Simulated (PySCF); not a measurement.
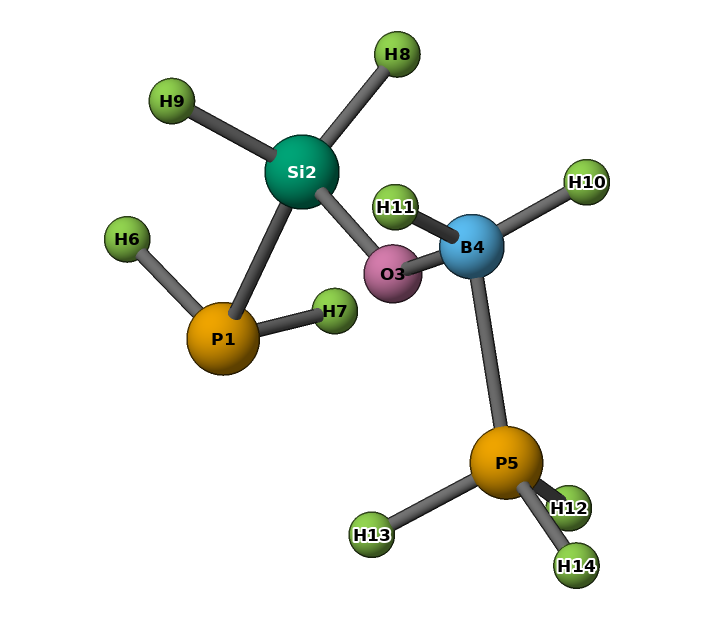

The questions are on isotropic NMR shieldings of the P atoms. Geometry: an end point of a reaction path computed with GFN2-xTB. Level of theory: GIAO PBE0/pcSseg-1 NMR shielding, non-relativistic, gas phase (PySCF 2.14.0).

Give the isotropic NMR shieldings of the P atoms atom by atom.

```csv
atom,σ (ppm)
P1,610.9
P5,500.9
```

The PBE0/pcSseg-1 NMR shielding run behind this (14 atoms in its input) took 13 s of wall time on one thread (processor not recorded).
